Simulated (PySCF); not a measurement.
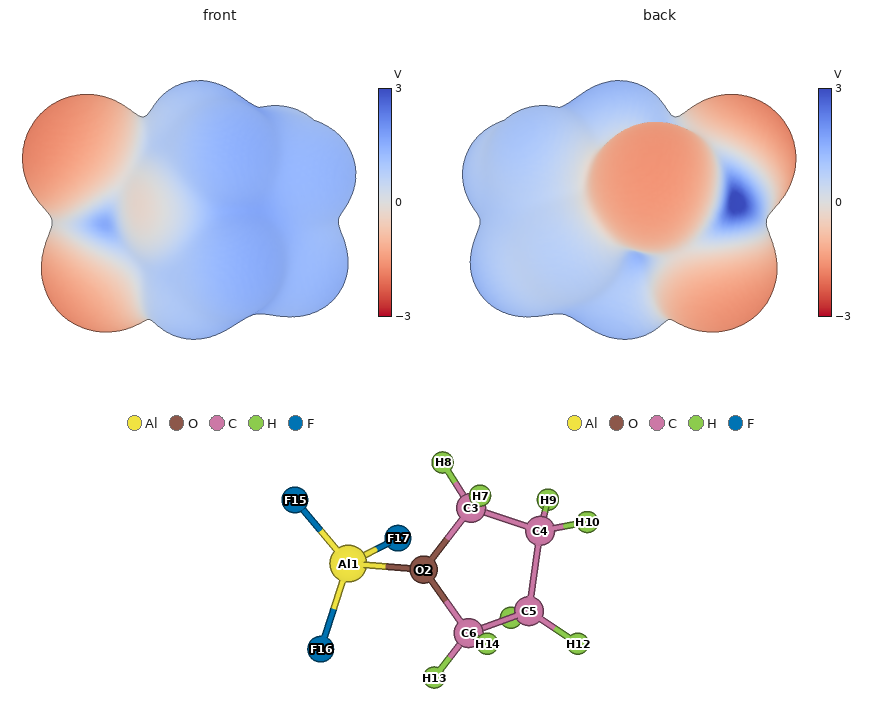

The picture shows: C₄H₈AlF₃O (Al(THF)F3). The molecular electrostatic potential painted on the density surface at 0.002 e/bohr³, seen from the front and from behind; the colour scale runs from red (negative) to blue (positive). The bare structure is drawn below in the same view.

Geometry: PBE0-D3(BJ)/def2-SVP.

Theory: PBE0/pcSseg-1 Al:pcSseg-2, SCF density, gas phase, non-relativistic (PySCF).

```xyz
17

Al    0.1895    0.3539   -2.1844
O     0.4351    0.7761   -0.3396
C     1.2576   -0.1522    0.4059
C     0.2786   -1.0056    1.2210
C    -1.0987   -0.3672    0.9693
C    -0.7587    1.0120    0.4401
H     1.9322    0.4454    1.0362
H     1.8558   -0.7125   -0.3237
H     0.2922   -2.0506    0.8865
H     0.5494   -0.9853    2.2861
H    -1.6395   -0.9295    0.1956
H    -1.7258   -0.3237    1.8703
H    -1.4943    1.4607   -0.2388
H    -0.4983    1.7279    1.2362
F     1.6994    0.6134   -2.8308
F    -1.0626    1.3925   -2.5586
F    -0.2407   -1.2557   -2.0109
```

### Describe the electrostatic potential map.

The most negative region (about −1.7 V, or −39 kcal/mol for a unit charge) lies over F15, the most positive (about +2.8 V, or +65 kcal/mol for a unit charge) over Al1.

Run time: the PBE0/pcSseg-1 Al:pcSseg-2 NMR shielding run behind this (17 atoms in its input) took 80 s on one thread of Intel Xeon at 2.7 GHz, with a peak memory of 1.2 GiB. The host was shared, so the time is rough.
